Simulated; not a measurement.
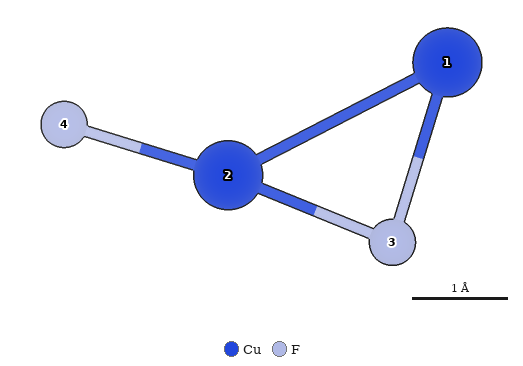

Fig. 1: The input geometry (ball-and-stick view, seen on its broad side; atoms are numbered from 1 in the order of the input). Sticks mark near contacts.

**Cu₂F₂ (charge −1): single-point calculation**

- system: Cu₂F₂, charge −1, multiplicity 3
- method: UKS PBE0-d3bjatm/ANO-RCC-VTZP

The geometry comes from this level: PBE0-D4/def2-SVPD.

## Input
```yaml
crystal:
  periodic: [false, false, false]
  atoms:
    - {symbol: Cu, position_ang: [1.796633, -0.793619, -0.092383]}
    - {symbol: Cu, position_ang: [-0.554311, 0.300259, 0.027815]}
    - {symbol: F, position_ang: [-0.049966, -1.499409, 0.022411]}
    - {symbol: F, position_ang: [-1.192346, 1.992769, 0.042156]}
basis:
  gaussian: {orbitals: ANO-RCC-VTZP}
total_charge: -1
magnetization: {spin_polarized: true, initial_magnetization: 2}
hamiltonian: {xc: {name: PBE0}, dispersion: d3bjatm}
scf: {omitted_lower_state_checks: [starts]}
output: {forces: true}
```

Machine: 4 threads of Arm Neoverse V2, 23 GiB of memory available, shared host.

Command:
```bash
dft run in.yaml --threads 4 --pin off --events-out ev --progress --plain --max-ram 3916MiB
```

## Output
```
Error: a molecule whose nuclei and cores have a total charge of 76 cannot have a net charge of -1 together with 2 unpaired electrons
```

## Outcome

| quantity | value |
| --- | --- |
| outcome | refused by the program |

## What went wrong

A setting was made wrong on purpose: the charge and multiplicity don't fit the number of electrons. The program refused the input: “a molecule whose nuclei and cores have a total charge of 76 cannot have a net charge of -1 together with 2 unpaired electrons”

Run time: the run behind this (4 atoms in its input) lasted 0.05 s of wall time on 4 threads of Arm Neoverse V2. The machine was shared with other jobs. The program was a development build.
